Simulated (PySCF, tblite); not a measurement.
# 1,2,5-thiadiazole (C2H2N2S): isotopologues and vibrational averages

How do isotopes change the rotational constants and shieldings of 1,2,5-thiadiazole (C2H2N2S) (`c1cnsn1`)?

Programs: PySCF 2.14.0 with density-fitted response routines of our own, and tblite 0.8.0. All values are computed, except where a source is named. Atoms count from 0 throughout.

### 1 The molecule as given

7 atoms, charge 0, multiplicity 1; geometry from: force field or distance geometry start.

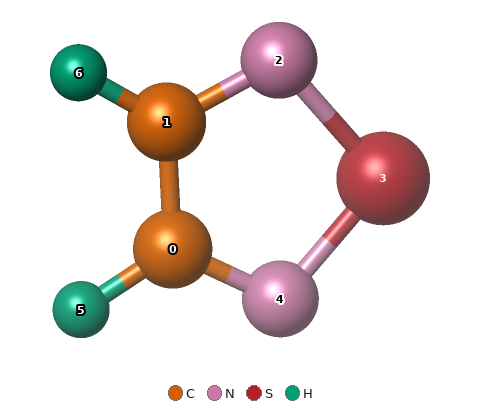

The starting geometry (carbon orange, nitrogen pink, sulfur red, hydrogen teal), atoms numbered.

### 2 GFN2-xTB relaxation, lowest of a short conformer search

The job: settings as JSON, then the geometry in Å.

```
{"job": {"xc": "GFN2-xTB", "basis": "xTB", "kind": "relax"}, "charge": 0, "multiplicity": 1}
C     -0.530500    -0.544800    -0.068700
C     -0.197300     0.741600     0.203900
N      1.121000     1.027500     0.123300
S      1.786100    -0.453100    -0.511100
N      0.387300    -1.359000    -0.455400
H     -1.634500    -0.882600     0.010200
H     -0.918700     1.489800     0.589600
```

Run with:

```sh
OMP_NUM_THREADS=1 python ens_run.py task.json out
```

One launch serves the whole session.

Standard output:

```text
step      E/eV     max force
  0    -390.52675    4.446
  1    -390.88556    1.735
  2    -390.97383    0.942
  3    -391.01209    0.434
  4    -391.02031    0.385
  5    -391.03562    0.327
  6    -391.04160    0.255
  7    -391.04599    0.195
  8    -391.04823    0.134
  9    -391.04965    0.101
 10    -391.05016    0.056
 11    -391.05028    0.025
 12    -391.05031    0.017
 13    -391.05032    0.010
 14    -391.05033    0.006
 15    -391.05033    0.005
 16    -391.05033    0.004
```

The energy fell by 0.524 eV, and the atoms moved 0.08 Å (root mean square).

### 3 Tight optimisation and Hessian

The job: settings as JSON, then the geometry in Å.

```
{"job": {"xc": "PBE0", "basis": "pcSseg-1", "grid": 2, "temperatures": [250, 700], "kind": "geom"}, "charge": 0, "multiplicity": 1}
C     -0.599908    -0.556882    -0.070885
C     -0.204478     0.757300     0.242594
N      1.081914     0.955804     0.068196
S      1.757515    -0.420219    -0.456519
N      0.401308    -1.306682    -0.470872
H     -1.591124    -0.966450    -0.011341
H     -0.831892     1.556747     0.590516
```

Standard output:

```text
step   0  E = -15910.1986290 eV  max force = 1.20286
step   1  E = -15910.2476035 eV  max force = 0.16666
step   2  E = -15910.2483513 eV  max force = 0.00829
step   3  E = -15910.2483538 eV  max force = 0.00107
step   4  E = -15910.2483538 eV  max force = 0.00107
step   5  E = -15910.2483539 eV  max force = 0.00010
harmonic wavenumbers (cm-1): 532.8 633.3 699.7 778.3 828.2 866.5 911.0 938.5 1060.9 1252.9 1332.2 1424.4 1555.4 3222.4 3237.5
```

It took 3.8 min on 1 thread of Intel Xeon Platinum 8488C, shared host; peak memory 0.54 GiB.

### 4 Displacements along the modes, parent

The job: settings as JSON, then the geometry in Å.

```
{"job": {"xc": "PBE0", "basis": "pcSseg-1", "grid": 2, "temperatures": [250, 700], "kind": "vib", "mass_numbers": [12, 12, 14, 32, 14, 1, 1]}, "charge": 0, "multiplicity": 1}
C     -0.591653    -0.566319    -0.074859
C     -0.192075     0.761677     0.241799
N      1.089925     0.986956     0.076074
S      1.757868    -0.420274    -0.456749
N      0.390656    -1.337193    -0.478046
H     -1.600568    -0.965194    -0.009294
H     -0.840818     1.559965     0.592765
```

Standard output:

```text
mode    cm-1    km/mol   phi_rrr   E(+)/cm-1  E(-)/cm-1
  1    532.82    27.81      -0.3      95.89      95.99
  2    633.28     0.00      -0.2     114.09     114.07
  3    699.72     0.91      48.2     127.66     124.19
  4    778.25    24.09       0.8     140.42     140.32
  5    828.21    22.31    -162.6     143.44     155.14
  6    866.53    39.15       0.4     158.39     158.53
  7    911.03    20.63      -0.2     164.00     164.00
  8    938.55     0.00       0.4     170.61     170.54
  9   1060.86     2.40     172.3     197.57     185.18
 10   1252.94    11.11      -0.4     226.02     225.99
 11   1332.15     0.79     182.4     246.47     233.34
 12   1424.40    16.22      -9.5     256.33     257.03
 13   1555.40     0.82       0.1     280.32     280.31
 14   3222.38     0.05     -30.8     581.73     583.95
 15   3237.55     0.98   -1364.8     536.40     634.51
```

Run time: 3.5 min. Hardware: 1 thread of Intel Xeon Platinum 8488C, shared host; peak memory 0.53 GiB.

### 5 Displacements along the modes, 2H at atom 5

The job: settings as JSON, then the geometry in Å.

```
{"job": {"xc": "PBE0", "basis": "pcSseg-1", "grid": 2, "temperatures": [250, 700], "kind": "vib", "mass_numbers": [12, 12, 14, 32, 14, 2, 1]}, "charge": 0, "multiplicity": 1}
C     -0.591653    -0.566319    -0.074859
C     -0.192075     0.761677     0.241799
N      1.089925     0.986956     0.076074
S      1.757868    -0.420274    -0.456749
N      0.390656    -1.337193    -0.478046
H     -1.600568    -0.965194    -0.009294
H     -0.840818     1.559965     0.592765
```

Standard output:

```text
mode    cm-1    km/mol   phi_rrr   E(+)/cm-1  E(-)/cm-1
  1    521.06    29.09       0.3      93.90      93.80
  2    576.28     0.74      -0.1     104.02     104.05
  3    697.50     0.96     -46.7     123.84     127.21
  4    742.10    12.08       0.3     134.26     134.36
  5    756.02    23.03     100.6     139.96     132.76
  6    811.63    16.79    -175.8     140.09     152.75
  7    885.39    12.48      57.0     161.46     157.35
  8    911.06    14.80      35.7     165.33     162.76
  9    912.73    12.60       0.4     167.59     167.44
 10   1147.91     5.99      98.9     210.45     203.36
 11   1306.95     3.19     141.3     240.56     230.35
 12   1410.67    14.46     114.6     258.39     250.14
 13   1540.15     1.92     -62.0     275.36     279.83
 14   2393.46     0.67    1199.1     476.75     390.61
 15   3229.92     0.53   -1948.3     517.02     656.85
```

Run time: 3.5 min. Hardware: 1 thread of Intel Xeon Platinum 8488C, shared host; peak memory 0.52 GiB.

### 6 Displacements along the modes, 34S at atom 3

The job: settings as JSON, then the geometry in Å.

```
{"job": {"xc": "PBE0", "basis": "pcSseg-1", "grid": 2, "temperatures": [250, 700], "kind": "vib", "mass_numbers": [12, 12, 14, 34, 14, 1, 1]}, "charge": 0, "multiplicity": 1}
C     -0.591653    -0.566319    -0.074859
C     -0.192075     0.761677     0.241799
N      1.089925     0.986956     0.076074
S      1.757868    -0.420274    -0.456749
N      0.390656    -1.337193    -0.478046
H     -1.600568    -0.965194    -0.009294
H     -0.840818     1.559965     0.592765
```

Standard output:

```text
mode    cm-1    km/mol   phi_rrr   E(+)/cm-1  E(-)/cm-1
  1    530.03    27.77      -0.3      95.39      95.49
  2    633.28     0.00      -0.2     114.09     114.07
  3    687.61     0.71      50.5     125.56     121.93
  4    769.79    23.66       0.9     138.89     138.79
  5    827.19    22.50    -157.6     143.43     154.77
  6    866.46    39.04       0.4     158.38     158.52
  7    911.03    20.67      -0.2     163.99     164.00
  8    938.55     0.00       0.4     170.61     170.54
  9   1060.81     2.41     172.4     197.57     185.17
 10   1252.85    11.20      -0.4     226.00     225.98
 11   1332.11     0.78     182.6     246.47     233.33
 12   1424.32    16.23      -9.2     256.33     257.00
 13   1555.40     0.82       0.1     280.32     280.31
 14   3222.38     0.05     -30.8     581.73     583.95
 15   3237.54     0.98   -1364.8     536.39     634.51
```

Run time: 3.5 min. Hardware: 1 thread of Intel Xeon Platinum 8488C, shared host; peak memory 0.52 GiB.

### 7 Displacements along the modes, 2H at atom 5, 2H at atom 6

The job: settings as JSON, then the geometry in Å.

```
{"job": {"xc": "PBE0", "basis": "pcSseg-1", "grid": 2, "temperatures": [250, 700], "kind": "vib", "mass_numbers": [12, 12, 14, 32, 14, 2, 2]}, "charge": 0, "multiplicity": 1}
C     -0.591653    -0.566319    -0.074859
C     -0.192075     0.761677     0.241799
N      1.089925     0.986956     0.076074
S      1.757868    -0.420274    -0.456749
N      0.390656    -1.337193    -0.478046
H     -1.600568    -0.965194    -0.009294
H     -0.840818     1.559965     0.592765
```

Standard output:

```text
mode    cm-1    km/mol   phi_rrr   E(+)/cm-1  E(-)/cm-1
  1    518.43    33.12      -0.2      93.28      93.40
  2    537.03     0.00       0.1      96.96      96.92
  3    670.68     8.76       0.3     121.68     121.77
  4    695.12     1.12      43.0     126.65     123.55
  5    751.91    24.50      -1.4     135.47     135.61
  6    764.96     7.97     -38.4     136.63     139.40
  7    806.87     0.00      -0.3     145.54     145.58
  8    871.08    15.28     106.2     160.72     153.08
  9    883.42    19.84      -0.1     159.03     159.02
 10    974.72     0.00      -0.3     175.63     175.63
 11   1227.02     4.14     151.2     226.43     215.54
 12   1399.08    11.76    -203.3     244.90     259.54
 13   1524.32     3.39      -0.1     274.75     274.77
 14   2382.28     0.00      -9.1     429.96     430.62
 15   2404.33     1.29    -833.1     404.21     464.13
```

Wall time 3.5 min (1 thread of Intel Xeon Platinum 8488C, shared host); peak memory 0.58 GiB.

### 8 Displacements along the modes, 15N at atom 2

The job: settings as JSON, then the geometry in Å.

```
{"job": {"xc": "PBE0", "basis": "pcSseg-1", "grid": 2, "temperatures": [250, 700], "kind": "vib", "mass_numbers": [12, 12, 15, 32, 14, 1, 1]}, "charge": 0, "multiplicity": 1}
C     -0.591653    -0.566319    -0.074859
C     -0.192075     0.761677     0.241799
N      1.089925     0.986956     0.076074
S      1.757868    -0.420274    -0.456749
N      0.390656    -1.337193    -0.478046
H     -1.600568    -0.965194    -0.009294
H     -0.840818     1.559965     0.592765
```

Standard output:

```text
mode    cm-1    km/mol   phi_rrr   E(+)/cm-1  E(-)/cm-1
  1    526.69    27.05       0.2      94.88      94.79
  2    630.67     0.07      -0.2     113.62     113.61
  3    696.74     1.01      45.7     127.03     123.74
  4    769.76    24.25      98.5     142.42     135.30
  5    817.12    21.19     172.1     153.51     141.14
  6    866.45    39.36       0.4     158.38     158.52
  7    906.09    19.73       0.2     163.12     163.10
  8    938.45     0.00       0.4     170.59     170.53
  9   1060.35     2.26     170.8     197.42     185.14
 10   1248.45    11.21     -16.5     224.56     225.81
 11   1324.32     0.56     194.0     245.50     231.53
 12   1420.47    16.97     -20.4     255.25     256.71
 13   1547.74     0.66      53.3     280.85     277.01
 14   3222.38     0.05     -31.4     581.71     583.97
 15   3237.54     0.98   -1364.8     536.39     634.51
```

Run time: 3.5 min. Hardware: 1 thread of Intel Xeon Platinum 8488C, shared host; peak memory 0.52 GiB.

### 9 Displacements along the modes, 13C at atom 0

The job: settings as JSON, then the geometry in Å.

```
{"job": {"xc": "PBE0", "basis": "pcSseg-1", "grid": 2, "temperatures": [250, 700], "kind": "vib", "mass_numbers": [13, 12, 14, 32, 14, 1, 1]}, "charge": 0, "multiplicity": 1}
C     -0.591653    -0.566319    -0.074859
C     -0.192075     0.761677     0.241799
N      1.089925     0.986956     0.076074
S      1.757868    -0.420274    -0.456749
N      0.390656    -1.337193    -0.478046
H     -1.600568    -0.965194    -0.009294
H     -0.840818     1.559965     0.592765
```

Standard output:

```text
mode    cm-1    km/mol   phi_rrr   E(+)/cm-1  E(-)/cm-1
  1    531.53    27.31       0.3      95.75      95.66
  2    627.66     0.07      -0.2     113.08     113.05
  3    697.14     0.95      47.6     127.17     123.75
  4    777.01    23.00     -12.5     139.67     140.61
  5    827.70    22.39    -163.7     143.31     155.09
  6    863.60    39.50       0.5     157.91     158.05
  7    899.67    21.24       2.4     162.04     161.86
  8    932.55     0.11      -0.3     169.54     169.61
  9   1052.50     2.62    -181.9     183.32     196.40
 10   1252.10    11.38       7.1     226.08     225.62
 11   1322.57     0.64    -186.8     231.47     244.92
 12   1404.85    14.92     -17.4     252.53     253.79
 13   1539.48     1.04     106.7     281.30     273.62
 14   3215.56     0.14    1183.5     624.98     540.02
 15   3233.58     0.86   -1548.6     530.09     641.34
```

It took 3.5 min on 1 thread of Intel Xeon Platinum 8488C, shared host; peak memory 0.52 GiB.

### 10 Vibrational averages by isotopologue

The job: settings as JSON, then the geometry in Å.

```
{"job": {"xc": "PBE0", "basis": "pcSseg-1", "grid": 2, "temperatures": [250, 700], "kind": "iso"}, "charge": 0, "multiplicity": 1}
C     -0.591653    -0.566319    -0.074859
C     -0.192075     0.761677     0.241799
N      1.089925     0.986956     0.076074
S      1.757868    -0.420274    -0.456749
N      0.390656    -1.337193    -0.478046
H     -1.600568    -0.965194    -0.009294
H     -0.840818     1.559965     0.592765
```

Standard output:

```text
parent
  Be/MHz 8533.765 6295.671 3622.914
  B0/MHz 8473.505 6257.16 3596.826
  ZPE/cm-1 9637.0
  <sigma>(0 K)/ppm 28.485 28.475 -151.078 -96.726 -151.060 22.401 22.401
2H at atom 5
  Be/MHz 8324.681 5947.991 3469.226
  B0/MHz 8266.46 5912.393 3444.754
  ZPE/cm-1 8921.4
  <sigma>(0 K)/ppm 28.754 28.564 -151.174 -96.327 -150.771 22.488 22.399
34S at atom 3
  Be/MHz 8533.765 6128.319 3566.862
  B0/MHz 8473.76 6091.053 3541.336
  ZPE/cm-1 9624.7
  <sigma>(0 K)/ppm 28.485 28.475 -151.021 -96.564 -151.002 22.401 22.401
2H at atom 5, 2H at atom 6
  Be/MHz 8034.37 5685.115 3329.303
  B0/MHz 7979.14 5651.663 3306.287
  ZPE/cm-1 8205.6
  <sigma>(0 K)/ppm 28.840 28.831 -150.898 -95.959 -150.879 22.488 22.488
15N at atom 2
  Be/MHz 8319.242 6295.646 3583.675
  B0/MHz 8261.011 6257.396 3558.033
  ZPE/cm-1 9606.6
  <sigma>(0 K)/ppm 28.483 28.497 -150.949 -96.534 -151.033 22.401 22.402
13C at atom 0
  Be/MHz 8466.818 6180.159 3572.497
  B0/MHz 8407.36 6142.563 3546.927
  ZPE/cm-1 9588.8
  <sigma>(0 K)/ppm 28.523 28.494 -151.085 -96.680 -150.965 22.404 22.401
```

Rotational constants (MHz) at equilibrium and in the ground state:

```
              isotopologue                      Be                      B0  zero-point change (cm⁻¹)
                    parent  8533.8, 6295.7, 3622.9  8473.5, 6257.2, 3596.8                       0.0
              2H at atom 5  8324.7, 5948.0, 3469.2  8266.5, 5912.4, 3444.8                    -715.6
             34S at atom 3  8533.8, 6128.3, 3566.9  8473.8, 6091.1, 3541.3                     -12.3
2H at atom 5, 2H at atom 6  8034.4, 5685.1, 3329.3  7979.1, 5651.7, 3306.3                   -1431.4
             15N at atom 2  8319.2, 6295.6, 3583.7  8261.0, 6257.4, 3558.0                     -30.4
             13C at atom 0  8466.8, 6180.2, 3572.5  8407.4, 6142.6, 3546.9                     -48.3
```

Shieldings of the first species (ppm): at equilibrium, the vibrational parts at 0 K, and the averages:

```
atom  equilibrium  anharmonic  harmonic      0 K    250 K    700 K
  C0        31.74       -1.43     -1.82    28.48    28.41    27.52
  C1        31.74       -1.44     -1.83    28.48    28.40    27.51
  N2      -141.68       -4.63     -4.77  -151.08  -151.53  -156.03
  S3       -75.23      -10.06    -11.43   -96.73   -97.88  -109.39
  N4      -141.71       -4.60     -4.75  -151.06  -151.51  -156.00
  H5        22.82       -0.12     -0.30    22.40    22.40    22.34
  H6        22.82       -0.12     -0.30    22.40    22.40    22.34
```

Isotope effects on the shieldings at 0 K (ppb; positive means more shielded):

```
atom  2H at atom 5  34S at atom 3  2H at atom 5, 2H at atom 6  15N at atom 2  13C at atom 0
  C0           269              0                         355             -2             38
  C1            89              0                         356             22             18
  N2           -96             58                         180            130             -7
  S3           399            162                         767            192             46
  N4           289             57                         181             26             95
  H5            86              0                          87              0              3
  H6            -2              0                          87              1              0
```

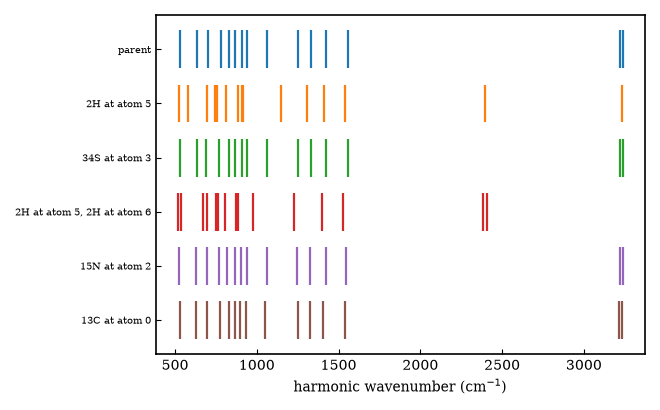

Harmonic wavenumbers of each isotopologue.

### 11 Summary of results

| quantity | value |
| --- | --- |
| point group | C2v |
| B0 of the first species | 8473.5, 6257.2, 3596.8 MHz |
| zero-point energy | 9637 cm⁻¹ |
| zero-point change of σ(S3) | -21.49 ppm |

In words: Zero-point motion changes the shielding of S3 most, by -21.49 ppm. The largest secondary isotope effect is 767 ppb on S3, 3 bonds from the change (2H at atom 5, 2H at atom 6).
